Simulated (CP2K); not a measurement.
# PM6 run of CH7Si2 (SMILES C[SiH2][SiH2])

What is the vertical doublet–quartet gap of CH7Si2 at PM6? 

Program for the calculation: CP2K 2026.2.

4 further runs of the same task are left out: 1 that didn't finish, 3 set aside as unsound or not needed.

**1. Starting point**

CH7Si2: 10 atoms, total charge 0, spin state doublet. SMILES: `C[SiH2][SiH2]`. Geometry: relaxed at GFN2-xTB. This is one conformer, not always the lowest.

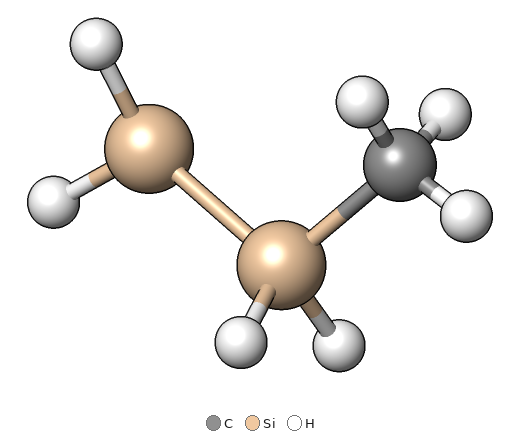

The structure, seen from a chosen angle (carbon grey, silicon light orange, hydrogen white).

**2. Energy and forces at PM6**

gas.inp

```
&FORCE_EVAL
 METHOD Quickstep
 &DFT
  MULTIPLICITY 2
  UKS T
  # Quickstep
  &QS
   METHOD PM6
   EPS_DEFAULT 1.0E-10
   &SE
    &COULOMB
     CUTOFF [angstrom] 50
     RC_RANGE [angstrom] 0
    &END COULOMB
    &EXCHANGE
     CUTOFF [angstrom] 50
     RC_RANGE [angstrom] 0
    &END EXCHANGE
   &END SE
  &END QS
  &POISSON
   PERIODIC NONE
   POISSON_SOLVER ANALYTIC
  &END POISSON
  &SCF
   SCF_GUESS ATOMIC
   EPS_SCF 1.0E-07
   MAX_SCF 80
   &DIAGONALIZATION
    ALGORITHM STANDARD
   &END DIAGONALIZATION
   &MIXING
    METHOD DIRECT_P_MIXING
    ALPHA 0.4
   &END MIXING
  &END SCF
  &PRINT
   &MOMENTS
    PERIODIC F
    REFERENCE COM
    MAX_MOMENT 1
   &END MOMENTS
   &MO ON
    ENERGIES T
    OCCUPATION_NUMBERS T
    NDIGITS 6
    &EACH
     QS_SCF 0
    &END EACH
    ADD_LAST NUMERIC
   &END MO
   &HIRSHFELD OFF
   &END HIRSHFELD
  &END PRINT
 &END DFT
 &SUBSYS
  # box in angstrom
  &CELL
   ABC 20.1 19.1 20
   PERIODIC NONE
  &END CELL
  &COORD
   C      8.756045    10.433795     8.718370
   Si     9.515075     8.927065     9.596370
   Si    11.070415     9.685095    11.071570
   H      7.993485    10.128935     8.007760
   H      9.506915    10.996255     8.170490
   H      8.290295    11.112505     9.427140
   H      9.907105     7.987495     8.523310
   H      8.442445     8.238105    10.335720
   H     11.735235     8.759635    11.992240
   H     12.106515    10.640075    10.665220
  &END COORD
 &END SUBSYS
 &PRINT
  &FORCES ON
  &END FORCES
 &END PRINT
&END FORCE_EVAL

&GLOBAL
 PROJECT gas
 RUN_TYPE ENERGY_FORCE
 PRINT_LEVEL MEDIUM
&END GLOBAL
```

The run is started by

```
$ OMP_NUM_THREADS=1 cp2k.psmp -i gas.inp > gas.out 2>&1
```

Output:

```text
CP2K| version string:                                       CP2K version 2026.2
[...]
 GLOBAL| Method name                                                        CP2K
[...]
 GLOBAL| Run type                                                   ENERGY_FORCE
[...]
                             - Atoms:                                         10
[...]
                             - Spherical basis functions:                     29
[...]
 Number of electrons:                                                         10
[...]
     1 P_Mix/Diag. 0.40E+00    0.0     0.34645001        -8.5103618256 -8.51E+00
[...]
    25 DIIS/Diag.  0.84E-07    0.0     0.00000009       -13.3002384122 -3.55E-13
  *** SCF run converged in    25 steps ***
  Core-core repulsion energy [eV]:                            767.96533970094640
  Core Hamiltonian energy [eV]:                              -541.58177028928196
  Two-electron integral energy [eV]:                        -1176.60292445830510
  Electronic energy [eV]:                                   -1129.88323251843462
  Total energy [eV]:                                         -361.91789281748794
  Atomic reference energy [eV]:                               363.41327661906394
  Heat of formation [kcal/mol]:                                34.48437241548026
[...]
 SE_DIPOLE| Moment [Debye]          0.20321855      -0.12113641       0.54372276
 SE_DIPOLE| Derivative [a.u.]       0.00000000       0.00000000       0.00000000
 ENERGY| Total FORCE_EVAL ( QS ) energy [hartree]            -13.300238412178079
 FORCES| Atomic forces [hartree/bohr]
 FORCES|   Atom     x               y               z               |f|
 FORCES|      1  1.10222042E-02 -1.44601898E-02  1.15333977E-02   2.15314964E-02
 FORCES|      2  6.98502846E-03  2.34694227E-02  4.79386002E-03   2.49516636E-02
 FORCES|      3 -2.77866186E-02 -9.25763642E-03 -1.94441292E-02   3.51550020E-02
 FORCES|      4 -4.98622916E-03 -2.10828858E-03 -4.53120126E-03   7.05968461E-03
 FORCES|      5  3.54681021E-03  4.43335134E-03 -4.37889080E-03   7.17001753E-03
 FORCES|      6 -3.86653245E-03  5.35357347E-03  3.48527684E-03   7.46712640E-03
 FORCES|      7  5.44191125E-03 -3.32988398E-03 -5.71956570E-04   6.40543985E-03
 FORCES|      8 -2.84570758E-03 -3.61473448E-03  5.32338435E-03   7.03582106E-03
 FORCES|      9  4.34561499E-03 -1.07876119E-02  9.51055141E-03   1.50235658E-02
 FORCES|     10  8.14351866E-03  1.03019977E-02 -5.72029252E-03   1.43237495E-02
 FORCES| Sum    -1.94289029E-16 -1.73472348E-16  1.11022302E-16
 FORCES| Total atomic force                                       2.83137482E-16
[...]
```

Run time: 0.46 s. Hardware: 1 thread of Arm Neoverse N1, shared host; peak memory 0.14 GiB.

**3. The quartet at the same level**

gas.inp

```
&GLOBAL
  PROJECT gas
  RUN_TYPE ENERGY_FORCE
  PRINT_LEVEL MEDIUM
&END GLOBAL

&FORCE_EVAL
  METHOD QUICKSTEP
  &DFT
    MULTIPLICITY 4
    LSD T
    &QS
      METHOD PM6
      EPS_DEFAULT 1.0E-10
      &SE
        &COULOMB
          CUTOFF [angstrom] 50
          RC_RANGE [angstrom] 0
        &END COULOMB
        &EXCHANGE
          CUTOFF [angstrom] 50
          RC_RANGE [angstrom] 0
        &END EXCHANGE
      &END SE
    &END QS
    &POISSON
      PERIODIC NONE
      POISSON_SOLVER ANALYTIC
    &END POISSON
    &SCF
      SCF_GUESS ATOMIC
      EPS_SCF 1.0E-07
      MAX_SCF 40
      &OT
        MINIMIZER DIIS
        PRECONDITIONER FULL_ALL
      &END OT
      &OUTER_SCF
        EPS_SCF 1.0E-07
        MAX_SCF 10
      &END OUTER_SCF
    &END SCF
    &PRINT
      &MOMENTS
        PERIODIC F
        REFERENCE COM
        MAX_MOMENT 1
      &END MOMENTS
      &MO_CUBES
        NLUMO 1
        NHOMO -1
        WRITE_CUBE F
      &END MO_CUBES
      &HIRSHFELD OFF
      &END HIRSHFELD
    &END PRINT
  &END DFT
  &SUBSYS
    &CELL
      ABC 20.1 19.1 20
      PERIODIC NONE
    &END CELL
    &COORD
      C      8.756045    10.433795     8.718370
      Si     9.515075     8.927065     9.596370
      Si    11.070415     9.685095    11.071570
      H      7.993485    10.128935     8.007760
      H      9.506915    10.996255     8.170490
      H      8.290295    11.112505     9.427140
      H      9.907105     7.987495     8.523310
      H      8.442445     8.238105    10.335720
      H     11.735235     8.759635    11.992240
      H     12.106515    10.640075    10.665220
    &END COORD
  &END SUBSYS
  &PRINT
    &FORCES ON
    &END FORCES
  &END PRINT
&END FORCE_EVAL
```

The run is started by

```
$ OMP_NUM_THREADS=1 cp2k.psmp -i gas.inp > gas.out 2>&1
```

Output:

```text
CP2K| version string:                                       CP2K version 2026.2
[...]
 GLOBAL| Method name                                                        CP2K
[...]
 GLOBAL| Run type                                                   ENERGY_FORCE
[...]
                             - Atoms:                                         10
[...]
                             - Spherical basis functions:                     29
[...]
 Number of electrons:                                                         11
[...]
     1 OT DIIS     0.15E+00    0.0     0.16031368        -9.4772570009 -9.48E+00
[...]
     2 OT DIIS     0.15E+00    0.0     0.00000010       -13.1686835890 -9.38E-13
  *** SCF run converged in     2 steps ***
  Core-core repulsion energy [eV]:                            767.96533970094640
  Core Hamiltonian energy [eV]:                              -540.28239007949423
  Two-electron integral energy [eV]:                        -1172.04210729379133
  Electronic energy [eV]:                                   -1126.30344372638979
  Total energy [eV]:                                         -358.33810402544344
  Atomic reference energy [eV]:                               363.41327661906394
  Heat of formation [kcal/mol]:                               117.03626962309062
[...]
 SE_DIPOLE| Moment [Debye]          0.82925796      -0.41922631       0.53018523
 SE_DIPOLE| Derivative [a.u.]       0.00000000       0.00000000       0.00000000
 *** WARNING in qs_scf_post_se.F:140 :: Printing of MO cube files not ***
 *** implemented for Semi-Empirical method.                           ***
 ENERGY| Total FORCE_EVAL ( QS ) energy [hartree]            -13.168683588989857
 FORCES| Atomic forces [hartree/bohr]
 FORCES|   Atom     x               y               z               |f|
 FORCES|      1  1.59126858E-02 -7.61801709E-03  1.69651563E-02   2.44757897E-02
 FORCES|      2 -9.79834353E-03  5.74291044E-03 -1.20269645E-02   1.65419597E-02
 FORCES|      3 -6.15732038E-03  1.53815964E-03 -1.10900423E-02   1.27776198E-02
 FORCES|      4 -5.00069752E-03 -4.52120418E-03 -4.61063281E-03   8.16738623E-03
 FORCES|      5  3.71354122E-03  5.40693875E-03 -5.43915473E-03   8.52113720E-03
 FORCES|      6 -4.57605650E-03  6.51458885E-03  3.22607914E-03   8.58997949E-03
 FORCES|      7  8.77103195E-03 -4.22686683E-03 -2.77754522E-03   1.01248290E-02
 FORCES|      8 -5.10042734E-03 -2.95411321E-03  1.15675086E-02   1.29826191E-02
 FORCES|      9 -2.44150510E-03 -1.56974791E-02  1.07663482E-02   1.91907803E-02
 FORCES|     10  4.67709145E-03  1.58150827E-02 -6.58075273E-03   1.77566419E-02
 FORCES| Sum     9.02056208E-17 -1.94289029E-16  1.52655666E-16
 FORCES| Total atomic force                                       2.63038083E-16
[...]
```

Run time: 2.3 s. Hardware: 1 thread of Arm Neoverse N1, shared host; peak memory 0.14 GiB.

**4. What came out**

At PM6:

| quantity | value |
| --- | --- |
| doublet: total energy | -13.30024 Eh |
| doublet: dipole moment | 0.59 D |
| doublet: HOMO energy (highest over α and β) | -7.06 eV |
| doublet: heat of formation at this unrelaxed shape | 34.5 kcal/mol |
| doublet: largest force on an atom | 1.808 eV/Å |
| quartet: total energy | -13.16868 Eh |
| quartet: dipole moment | 1.07 D |
| quartet: heat of formation at this unrelaxed shape | 117.0 kcal/mol |
| quartet: largest force on an atom | 1.259 eV/Å |
| vertical energy of the quartet above the doublet | 3.580 eV |

**Reading.** At this shape the quartet lies 3.58 eV (345 kJ/mol) above the doublet. The largest force (doublet) is 1.81 eV/Å: the shape isn't a stationary point for this species at this level.
